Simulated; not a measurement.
## AlNH3F3: nudged elastic band

The run: nudged elastic band of AlNH3F3. Method and program: RKS PBE0-D4/def2-SVP.

It belongs to a series of runs on one base structure; here: band between the two ends. Figures and captions count atoms from 1; the log counts them from 0 in places.

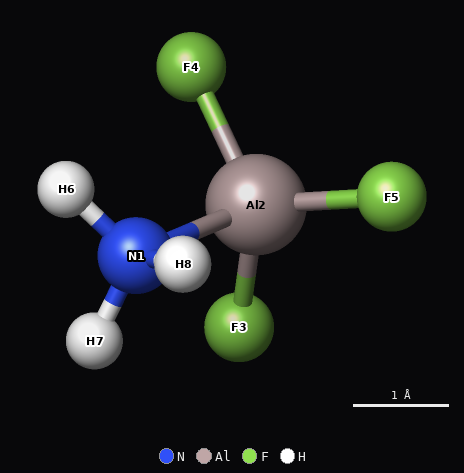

**Figure 1.** The structure as given in the input (ball-and-stick view, seen at a tilt; atoms are numbered from 1 in the order of the input). Sticks mark near contacts. Bond lengths as drawn: Al–F 1.67 Å, Al–N 2.00 Å and H–N 1.02 Å.

## The input
```yaml
crystal:
  periodic: [false, false, false]
  atoms:
    - { symbol: "N", position_ang: [-0.835645, -0.150166, 0.460358] }
    - { symbol: Al, position_ang: [0.898707, 0.142703, -0.496418] }
    - { symbol: F, position_ang: [1.967841, -0.461769, 0.632862] }
    - { symbol: F, position_ang: [0.644387, -0.779201, -1.863567] }
    - { symbol: F, position_ang: [0.858657, 1.799866, -0.685895] }
    - { symbol: H, position_ang: [-1.443989, -0.768706, -0.0788] }
    - { symbol: H, position_ang: [-0.674563, -0.576065, 1.374709] }
    - { symbol: H, position_ang: [-1.323194, 0.736338, 0.60095] }
basis:
  gaussian: { orbitals: def2-SVP }
hamiltonian:
  xc: pbe0
  dispersion: d4
neb:
  order_check: false
  images: 5
  f_tol: 0.03
  max_iterations: 60
  final_atoms:
    - { symbol: "N", position_ang: [-0.83551049, -0.15013795, 0.46035241] }
    - { symbol: Al, position_ang: [0.89894699, 0.14262295, -0.49630713] }
    - { symbol: F, position_ang: [1.96407181, 0.05916897, 0.78512788] }
    - { symbol: F, position_ang: [0.8809279, -1.1522903, -1.548209] }
    - { symbol: F, position_ang: [0.62554555, 1.65174214, -1.15316082] }
    - { symbol: H, position_ang: [-1.42547482, 0.6813621, 0.39778295] }
    - { symbol: H, position_ang: [-1.34405078, -0.93561075, 0.05074258] }
    - { symbol: H, position_ang: [-0.67225516, -0.35385716, 1.44787013] }
  initial_path:
    images:
      - { positions_ang: [[-0.835645, -0.150166, 0.460358], [0.898707, 0.142703, -0.496418], [1.967841, -0.461769, 0.632862], [0.644387, -0.779201, -1.863567], [0.858657, 1.799866, -0.685895], [-1.443989, -0.768706, -0.0788], [-0.674563, -0.576065, 1.374709], [-1.323194, 0.736338, 0.60095]] }
      - { positions_ang: [[-0.84243693, -0.15723323, 0.48586818], [0.84512205, 0.13785595, -0.46810447], [1.96970266, -0.62023211, 0.51518029], [0.62373213, -0.60923191, -1.96031096], [0.99258565, 1.81422739, -0.55000951], [-1.22351818, -0.80901339, 0.3568048], [-0.85672294, -0.14179464, 1.22978607], [-1.41626345, 0.32842194, 0.33498459]] }
      - { positions_ang: [[-0.84922886, -0.16430047, 0.51137835], [0.79153711, 0.13300891, -0.43979093], [1.97156432, -0.77869521, 0.39749857], [0.60307725, -0.43926282, -2.05705491], [1.12651431, 1.82858879, -0.41412401], [-1.00304736, -0.84932078, 0.7924096], [-1.03888288, 0.29247572, 1.08486314], [-1.50933289, -0.07949413, 0.06901918]] }
      - { positions_ang: [[-0.85602079, -0.1713677, 0.53688853], [0.73795216, 0.12816186, -0.4114774], [1.97342599, -0.93715832, 0.27981686], [0.58242238, -0.26929373, -2.15379887], [1.26044296, 1.84295018, -0.27823852], [-0.78257655, -0.88962817, 1.2280144], [-1.22104282, 0.72674607, 0.93994022], [-1.60240234, -0.48741019, -0.19694622]] }
      - { positions_ang: [[-0.84918402, -0.16429112, 0.51137649], [0.79161711, 0.13298223, -0.43975397], [1.97030793, -0.60504922, 0.44825387], [0.68192422, -0.56362592, -1.95193558], [1.04881049, 1.77921417, -0.56987929], [-0.99687597, -0.36596475, 0.95127058], [-1.26204547, 0.17262713, 0.643541], [-1.29235328, -0.44289252, 0.3513259]] }
      - { positions_ang: [[-0.84234726, -0.15721454, 0.48586445], [0.84528205, 0.13780259, -0.46803055], [1.96718987, -0.27294013, 0.61669088], [0.78142606, -0.85795811, -1.75007229], [0.83717802, 1.71547815, -0.86152005], [-1.21117539, 0.15769868, 0.67452677], [-1.30304813, -0.38149181, 0.34714179], [-0.98230422, -0.39837484, 0.89959802]] }
      - { positions_ang: [[-0.83551049, -0.15013795, 0.46035241], [0.89894699, 0.14262295, -0.49630713], [1.96407181, 0.05916897, 0.78512788], [0.8809279, -1.1522903, -1.548209], [0.62554555, 1.65174214, -1.15316082], [-1.42547482, 0.6813621, 0.39778295], [-1.34405078, -0.93561075, 0.05074258], [-0.67225516, -0.35385716, 1.44787013]] }
```

Run on 1 thread of Arm Neoverse N1, 24 GiB of memory available, shared host.

Launch command:
```bash
dft run input.yaml --threads 1 --pin off --max-ram 2048MiB --backend cpu --events-out ev --progress --plain --runs-dir out
```

## Output
```
Engine: dft, aarch64-unknown-linux-gnu
Functional definition: PBE0
  parameter a = 0.25
  parameter kappa = 0.804
  parameter beta = 0.06672455060314922
  exchange = (1 - a)*pbe_x(kappa = kappa, mu = beta*pi^2/3) + a*exact_x
  correlation = pbe_c(beta = beta)
893 factors; integrals over basis functions are off by at most 3.8e-4 eV
mean field evaluation 1: about -16264.4740 eV, gradient 6.7e1 eV
mean field evaluation 2: about -16259.2138 eV, gradient 8.9e1 eV
mean field evaluation 4: about -16271.7131 eV, gradient 2.0e0 eV
mean field evaluation 8: about -16271.7421 eV, gradient 2.5e-2 eV
mean field -16271.74208255 eV, -597.9754921507 hartree, gradient 3.5e-5 eV, S^2 0.000000; 0 other end points of the search recorded, 0 dependent functions left out
the calculation of the forces begins
reference -16271.74211258 eV, -597.9754932542 hartree; 25, 25 occupied and 64, 64 virtual orbitals, 893 factors
893 factors; integrals over basis functions are off by at most 4.9e-4 eV
mean field evaluation 16: about -16259.2123 eV, gradient 8.9e1 eV
mean field -16271.74154609 eV, -597.9754724362 hartree, gradient 3.5e-5 eV, S^2 0.000000; 0 other end points of the search recorded, 0 dependent functions left out
[... from here on the field's lines of each further geometry are left out, up to the last ...]
NEB iter   1: max|band force component| = 2.381e2 eV/Å  barrier→ = 67.5552 eV  barrier← = 67.5546 eV  Δτ_max = 0.1996 Å  (172 SCF iters)
NEB iter   2: max|band force component| = 1.163e2 eV/Å  barrier→ = 32.1768 eV  barrier← = 32.1762 eV  Δτ_max = 0.0921 Å  (154 SCF iters)
NEB iter   3: max|band force component| = 5.286e1 eV/Å  barrier→ = 16.4175 eV  barrier← = 16.4170 eV  Δτ_max = 0.1265 Å  (130 SCF iters)
NEB iter   4: max|band force component| = 1.983e1 eV/Å  barrier→ = 7.4186 eV  barrier← = 7.4181 eV  Δτ_max = 0.1310 Å  (131 SCF iters)
NEB iter   5: max|band force component| = 8.528e0 eV/Å  barrier→ = 3.0401 eV  barrier← = 3.0395 eV  Δτ_max = 0.1517 Å  (131 SCF iters)
NEB iter   6: max|band force component| = 3.683e0 eV/Å  barrier→ = 0.8425 eV  barrier← = 0.8420 eV  Δτ_max = 0.1849 Å  (120 SCF iters)
NEB iter   7: max|band force component| = 3.719e0 eV/Å  barrier→ = 0.3791 eV  barrier← = 0.3785 eV  Δτ_max = 0.1970 Å  (123 SCF iters)
NEB iter   8: max|band force component| = 5.068e0 eV/Å  barrier→ = 1.8430 eV  barrier← = 1.8425 eV  Δτ_max = 0.1011 Å  (139 SCF iters)
NEB iter   9: max|band force component| = 1.727e0 eV/Å  barrier→ = 0.2585 eV  barrier← = 0.2579 eV  Δτ_max = 0.1263 Å  (127 SCF iters)
NEB iter  10: max|band force component| = 1.720e0 eV/Å  barrier→ = 0.1108 eV  barrier← = 0.1103 eV  Δτ_max = 0.0537 Å  (130 SCF iters)
NEB iter  11: max|band force component| = 1.756e-1 eV/Å  barrier→ = 0.0317 eV  barrier← = 0.0311 eV  CI = image 5  Δτ_max = 0.1982 Å  (106 SCF iters)
NEB iter  12: max|band force component| = 1.872e-1 eV/Å  barrier→ = 0.0348 eV  barrier← = 0.0343 eV  CI = image 5  Δτ_max = 0.0151 Å  (129 SCF iters)
NEB iter  13: max|band force component| = 4.606e-2 eV/Å  barrier→ = 0.0339 eV  barrier← = 0.0334 eV  CI = image 5  Δτ_max = 0.0128 Å  (123 SCF iters)
the calculation of the forces begins
reference -16271.72985646 eV, -597.9750428502 hartree; 25, 25 occupied and 64, 64 virtual orbitals, 893 factors
893 factors; integrals over basis functions are off by at most 3.8e-4 eV
mean field evaluation 608: about -16271.6856 eV, gradient 1.5e-1 eV
mean field -16271.70824561 eV, -597.9742486663 hartree, gradient 1.5e-5 eV, S^2 0.000000; 1 other end points of the search recorded, 0 dependent functions left out
the calculation of the forces begins
reference -16271.70827567 eV, -597.9742497710 hartree; 25, 25 occupied and 64, 64 virtual orbitals, 893 factors
NEB iter  14: max|band force component| = 1.357e-2 eV/Å  barrier→ = 0.0338 eV  barrier← = 0.0333 eV  CI = image 5  Δτ_max = 0.0000 Å  (250 SCF iters)
```

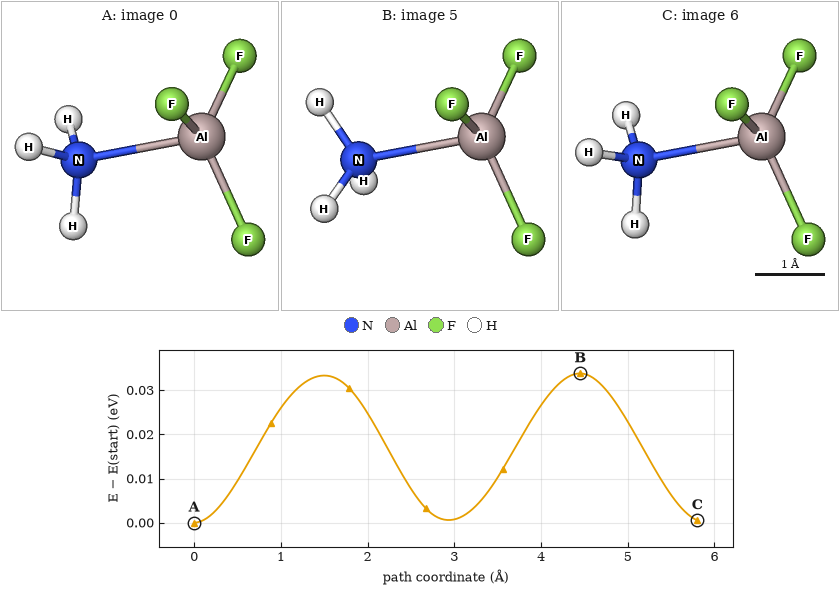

**Figure 2.** Images of the last band (counted from 0; ball-and-stick, seen at a tilt) above the energy along the path; the line is a cubic interpolation that uses the forces. The highest image is number 5, 0.034 eV above the start and 0.033 eV above the end (the climbing image); the end lies 0.001 eV above the start. The path is 5.80 Å long. The band converged in 14 iterations.

```
Total energy: -16271.81080285 eV, -597.9780175753 hartree
Atom 0 at    -0.831905    -0.151009     0.458604 Å, force    -0.004948     0.000934    -0.000804 eV/Å
Atom 1 at     0.904314     0.144604    -0.498233 Å, force    -0.006559     0.000885    -0.000667 eV/Å
Atom 2 at     1.980910    -0.100245     0.750654 Å, force     0.001585    -0.001242     0.000509 eV/Å
Atom 3 at     0.809084    -1.049197    -1.657967 Å, force     0.003244    -0.000560    -0.000686 eV/Å
Atom 4 at     0.694209     1.715589    -1.015178 Å, force     0.001460    -0.000889     0.000374 eV/Å
Atom 5 at    -0.954144     0.514918     1.223651 Å, force     0.001290     0.000908     0.001428 eV/Å
Atom 6 at    -1.626465    -0.041271    -0.174226 Å, force     0.000612    -0.000147    -0.000116 eV/Å
Atom 7 at    -0.883802    -1.090388     0.856894 Å, force     0.003315     0.000112    -0.000039 eV/Å
Dipole moment:    -1.166293    -0.198840     0.643402 e Å
this run last wrote the band of iteration 14 to [file]
```

## The last band as extended XYZ (Å, eV, eV/Å)
```
8
Properties=species:S:1:pos:R:3:forces:R:3 image=0 energy=-16271.84457
N    -0.8356   -0.1502    0.4604    0.0001  -0.0002   0.0002
Al    0.8987    0.1427   -0.4964   -0.0001   0.0000   0.0002
F     1.9678   -0.4618    0.6329   -0.0002   0.0003  -0.0004
F     0.6444   -0.7792   -1.8636    0.0003  -0.0001   0.0002
F     0.8587    1.7999   -0.6859    0.0001  -0.0003  -0.0001
H    -1.4440   -0.7687   -0.0788   -0.0001   0.0003  -0.0001
H    -0.6746   -0.5761    1.3747   -0.0001  -0.0001  -0.0003
H    -1.3232    0.7363    0.6009    0.0001   0.0000   0.0003
8
Properties=species:S:1:pos:R:3:forces:R:3 image=1 energy=-16271.82189
N    -0.8336   -0.1498    0.4587   -0.0020  -0.0003   0.0002
Al    0.9025    0.1431   -0.4976   -0.0003   0.0002  -0.0001
F     1.9517   -0.6254    0.5459    0.0014   0.0080   0.0054
F     0.5795   -0.6241   -1.9425    0.0034  -0.0087   0.0026
F     0.9507    1.8097   -0.5234   -0.0045   0.0004  -0.0083
H    -1.2268   -1.0660    0.2362   -0.0075   0.0032  -0.0145
H    -0.7093   -0.1016    1.4715    0.0053  -0.0157   0.0038
H    -1.5224    0.5571    0.1953    0.0041   0.0129   0.0107
8
Properties=species:S:1:pos:R:3:forces:R:3 image=2 energy=-16271.81400
N    -0.8335   -0.1495    0.4581   -0.0057   0.0003   0.0011
Al    0.9037    0.1429   -0.4973    0.0074   0.0023  -0.0056
F     1.9379   -0.7130    0.4913   -0.0042  -0.0052  -0.0008
F     0.5467   -0.5328   -1.9790   -0.0049   0.0038  -0.0012
F     1.0039    1.8059   -0.4331    0.0003  -0.0011   0.0078
H    -0.9669   -1.1347    0.6933    0.0072   0.0001   0.0089
H    -0.8733    0.3839    1.3285   -0.0011   0.0086  -0.0039
H    -1.6263    0.1402   -0.1176    0.0010  -0.0088  -0.0063
8
Properties=species:S:1:pos:R:3:forces:R:3 image=3 energy=-16271.84133
N    -0.8351   -0.1503    0.4604   -0.0104  -0.0021   0.0022
Al    0.9000    0.1429   -0.4952    0.0005   0.0014  -0.0078
F     1.8997   -0.8661    0.3796   -0.0009  -0.0050  -0.0001
F     0.4807   -0.3578   -2.0305   -0.0027   0.0046  -0.0005
F     1.0944    1.7838   -0.2659    0.0030  -0.0013   0.0089
H    -0.7713   -0.9497    1.0930    0.0083   0.0064   0.0070
H    -1.0897    0.6720    1.0103   -0.0015   0.0057  -0.0088
H    -1.5864   -0.3319   -0.2075    0.0038  -0.0098  -0.0009
8
Properties=species:S:1:pos:R:3:forces:R:3 image=4 energy=-16271.83231
N    -0.8350   -0.1532    0.4593    0.0134   0.0019  -0.0023
Al    0.8999    0.1459   -0.4966    0.0093   0.0033  -0.0066
F     1.9505   -0.6358    0.5365   -0.0047   0.0080   0.0068
F     0.5751   -0.6044   -1.9505   -0.0008  -0.0100   0.0070
F     0.9534    1.8130   -0.5054   -0.0093  -0.0020  -0.0055
H    -0.6785   -0.3127    1.4559    0.0049  -0.0182   0.0089
H    -1.4490    0.6571    0.3622    0.0000   0.0188   0.0112
H    -1.3242   -0.9667    0.0828   -0.0128  -0.0018  -0.0194
8
Properties=species:S:1:pos:R:3:forces:R:3 image=5 energy=-16271.81077
N    -0.8319   -0.1510    0.4586   -0.0049   0.0009  -0.0008
Al    0.9043    0.1446   -0.4982   -0.0066   0.0009  -0.0007
F     1.9809   -0.1002    0.7507    0.0016  -0.0012   0.0005
F     0.8091   -1.0492   -1.6580    0.0032  -0.0006  -0.0007
F     0.6942    1.7156   -1.0152    0.0015  -0.0009   0.0004
H    -0.9541    0.5149    1.2237    0.0013   0.0009   0.0014
H    -1.6265   -0.0413   -0.1742    0.0006  -0.0001  -0.0001
H    -0.8838   -1.0904    0.8569    0.0033   0.0001   0.0000
8
Properties=species:S:1:pos:R:3:forces:R:3 image=6 energy=-16271.84404
N    -0.8355   -0.1501    0.4604    0.0009   0.0005  -0.0009
Al    0.8989    0.1426   -0.4963   -0.0023   0.0000   0.0003
F     1.9641    0.0592    0.7851    0.0010  -0.0026  -0.0010
F     0.8809   -1.1523   -1.5482    0.0000   0.0016  -0.0019
F     0.6255    1.6517   -1.1532    0.0021   0.0010   0.0021
H    -1.4255    0.6814    0.3978   -0.0024  -0.0021  -0.0033
H    -1.3441   -0.9356    0.0507    0.0015  -0.0027   0.0035
H    -0.6723   -0.3539    1.4479   -0.0007   0.0044   0.0010
```

## Key numbers

| quantity | value |
| --- | --- |
| outcome | converged |
| highest image above the start | 0.034 eV |
| highest image above the end | 0.033 eV |
| wall time | 6.7 min |
| peak memory | 0.27 GiB |

## Notes

Whether the highest image is a saddle point, and of what order, was not checked.
